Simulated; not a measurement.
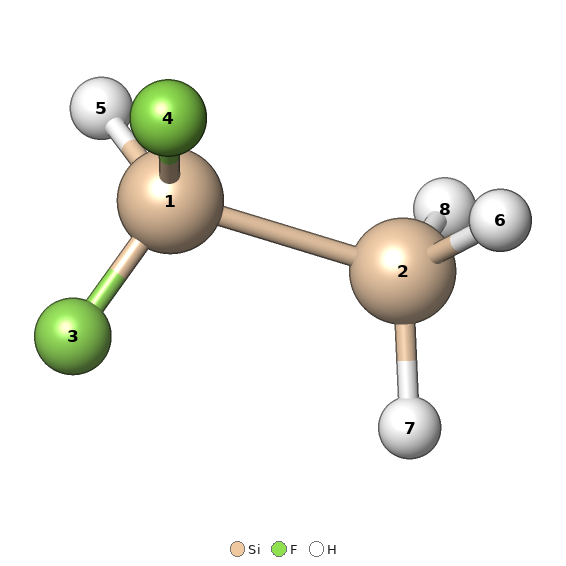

The atoms are numbered. The computed geometry is a stationary point of PBE0-D4/def2-TZVP, a saddle point of order 1.

Give these bond angles: Si2–Si1–F3, Si2–Si1–H5, F3–Si1–F4, F3–Si1–H5, Si1–Si2–H6, Si1–Si2–H8, H6–Si2–H7, H6–Si2–H8.

| angle | degrees |
| --- | --- |
| Si2–Si1–F3 | 109.6 |
| Si2–Si1–H5 | 115.9 |
| F3–Si1–F4 | 107.0 |
| F3–Si1–H5 | 107.2 |
| Si1–Si2–H6 | 109.8 |
| Si1–Si2–H8 | 108.9 |
| H6–Si2–H7 | 109.8 |
| H6–Si2–H8 | 109.3 |

The PBE0-D4/def2-TZVP relaxation behind this (8 atoms in its input) took 6.5 s on one NVIDIA H100 GPU, with 4 threads of AMD EPYC 7R13. The host and GPU were shared, so the time is rough. The program was a development build.
